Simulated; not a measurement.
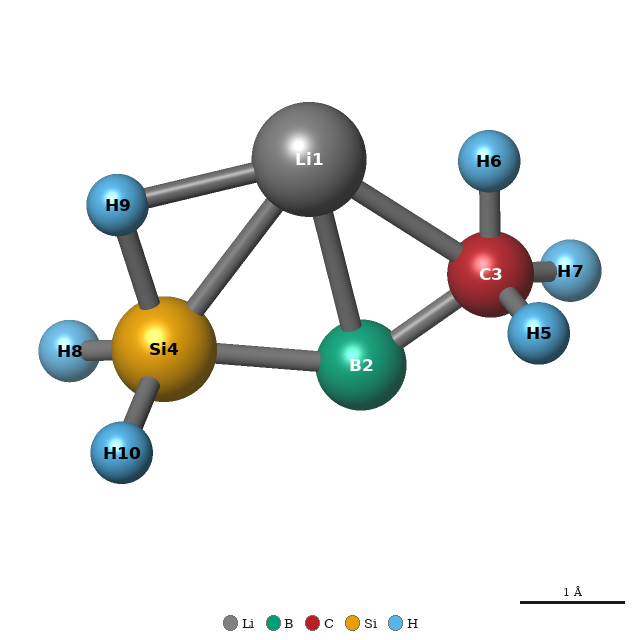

The view is orthographic, and the bar gives the scale. The computed structure is the end point of a PBE0-D4/def2-TZVP optimisation. No frequency run is at hand to confirm it as a minimum.

Reconstruct the coordinates (Å) as seen: x to the right, y up, z towards the viewer, origin at the mean of the atomic positions.

```xyz
10
CH6BLiSi
Li  -0.14   1.28   0.53
B    0.36  -0.70  -0.52
C    1.61   0.17  -0.18
Si  -1.53  -0.55  -0.07
H    2.07  -0.40   0.64
H    1.60   1.26   0.20
H    2.38   0.21  -0.96
H   -2.44  -0.57  -1.24
H   -1.98   0.84   0.63
H   -1.94  -1.54   0.96
```

Timing: the PBE0-D4/def2-TZVP run behind this (10 atoms in its input) took 18 s of wall time on 2 threads of Arm Neoverse V2. The host was shared with other jobs. The program was a development build.
